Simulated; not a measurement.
Consider C₃H₁₁AlFN (SMILES C[NH2+][Al-]([CH3])([CH3])[F]).

Input file:

```
crystal:
  periodic: [false, false, false]
  atoms:
    - {symbol: C, position_ang: [0.128978, -1.965648, -0.371307]}
    - {symbol: N, position_ang: [-0.105434, -0.767517, -1.187904]}
    - {symbol: Al, position_ang: [-0.123144, 1.021479, -0.195752]}
    - {symbol: C, position_ang: [1.699477, 1.152389, 0.530373]}
    - {symbol: C, position_ang: [-1.665413, 0.851442, 1.012066]}
    - {symbol: F, position_ang: [-0.403970, 1.928487, -1.591180]}
    - {symbol: H, position_ang: [1.091733, -1.868348, 0.129266]}
    - {symbol: H, position_ang: [0.124366, -2.881672, -0.965432]}
    - {symbol: H, position_ang: [-0.646302, -2.029818, 0.391463]}
    - {symbol: H, position_ang: [-0.995468, -0.833252, -1.673464]}
    - {symbol: H, position_ang: [0.601200, -0.683972, -1.913128]}
    - {symbol: H, position_ang: [1.892436, 0.427255, 1.328992]}
    - {symbol: H, position_ang: [2.474277, 1.014885, -0.232317]}
    - {symbol: H, position_ang: [1.872512, 2.141715, 0.967492]}
    - {symbol: H, position_ang: [-1.876730, 1.805016, 1.507871]}
    - {symbol: H, position_ang: [-1.500899, 0.120804, 1.812051]}
    - {symbol: H, position_ang: [-2.586520, 0.566355, 0.491312]}
basis:
  gaussian: {orbitals: def2-TZVPP}
hamiltonian: {xc: pbe0, dispersion: d4}
output: {orbitals: {seedname: orbitals}}
```

Command:

```sh
dft run in.yaml --threads 4 --pin off --events-out ev --progress --plain --max-ram 11315MiB
```

Geometry: PBE0-D4/def2-TZVP.

Computed with an electronic-structure code, RKS PBE0-D4/def2-TZVPP.

What can the converged electron density and electron localisation function tell about the bonding?

C–N (1.47 Å): ρ at the midpoint is about 1.9 e/Å³; the ELF peaks at about 0.90 between the atoms: a shared electron pair.
Al–F (1.69 Å): the density is about 0.81 e/Å³ at the midpoint; the ELF peaks at about 0.85 in the valence shell of F, 0.6 Å from its nucleus, and is about 0.35 at the midpoint.
Al–N (2.05 Å): the density is about 0.5 e/Å³ at the midpoint; the ELF peaks at about 0.95 in the valence shell of N, 0.7 Å from its nucleus, and is about 0.75 at the midpoint.
C–H (1.09 Å): ρ at the midpoint is about 2 e/Å³; the ELF climbs to about 1 towards the hydrogen, as it does in any bond to H (an ordinary covalent bond to hydrogen).

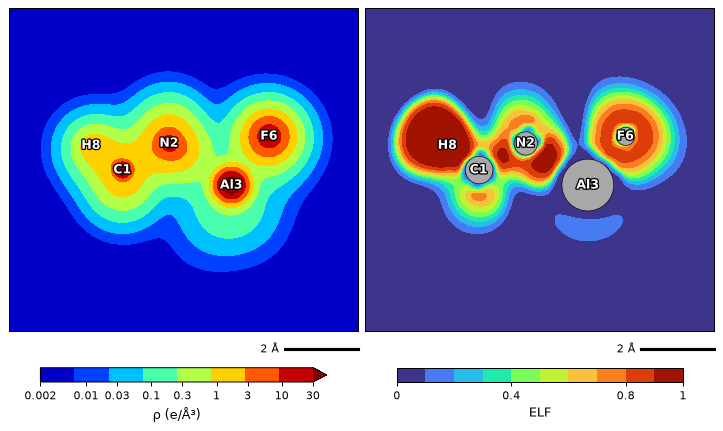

Computed electron density and electron localisation function on the plane of atoms N2, C1 and H8, in this order. Grey discs cover the atomic cores in the ELF map. 

Run time: the PBE0-D4/def2-TZVPP single point behind this (17 atoms in its input) needed 4.6 s of wall time on 4 threads of Arm Neoverse V2. The host was shared with other jobs. The program was a development build.
